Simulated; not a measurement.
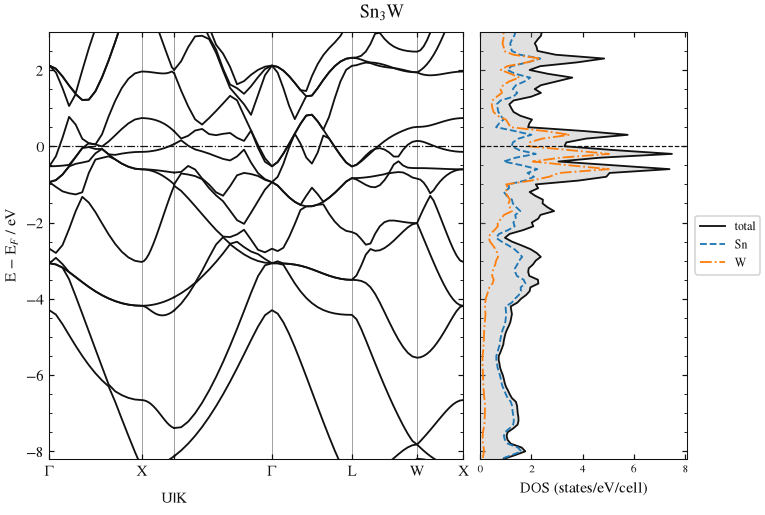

Band structure and density of states. Energies are counted from the Fermi level. The partial curves are projected on Löwdin-orthogonalised atomic shells.

System: Sn3W, space group Fm-3m, 4 atoms in the cell.

```cif
data_structure
_symmetry_space_group_name_H-M 'Fm-3m'
_symmetry_Int_Tables_number 225
_cell_length_a 7.1039
_cell_length_b 7.1039
_cell_length_c 7.1039
_cell_angle_alpha 90.000
_cell_angle_beta 90.000
_cell_angle_gamma 90.000
_cell_volume 358.51
loop_
_atom_site_label
_atom_site_type_symbol
_atom_site_symmetry_multiplicity
_atom_site_Wyckoff_symbol
_atom_site_fract_x
_atom_site_fract_y
_atom_site_fract_z
_atom_site_occupancy
Sn1 Sn 8 c 0.25000 0.75000 0.75000 1
Sn2 Sn 4 b 0.50000 0.00000 0.00000 1
W1 W 4 a 0.00000 0.00000 0.00000 1
```

Level of theory: DFT PBE, scalar-relativistic, plane waves, PAW, no spin polarisation, 12×12×12 k mesh, 420 eV cutoff, Gaussian smearing of 0.1 eV.

Metal, semiconductor or insulator?

A metal: 3 bands cross the Fermi level along this path.

Where is the tallest peak in the window, and which states make it?

The tallest peak in the window is at −0.2 eV; by projected weight it is W (70 %) and Sn (30 %).

What carries the states at the Fermi level?

By projected weight, the states within 0.3 eV of the Fermi level are W (65 %) and Sn (35 %).

The structure is an invented one, so it need not be a known or stable phase. Spin-orbit coupling is left out, which matters for W.

Cost: the PBE single point behind this (4 atoms in its input) took 2.3 min (wall time) on one thread of Intel Xeon at 2.5 GHz (Skylake/Cascade Lake), with a peak memory of 0.56 GiB. Command: `dft run input.yaml --threads 1 --pin off --max-ram 2560MiB --backend cpu --events-out ev --progress --plain --runs-dir out`. The host was shared, and the program was a development build.
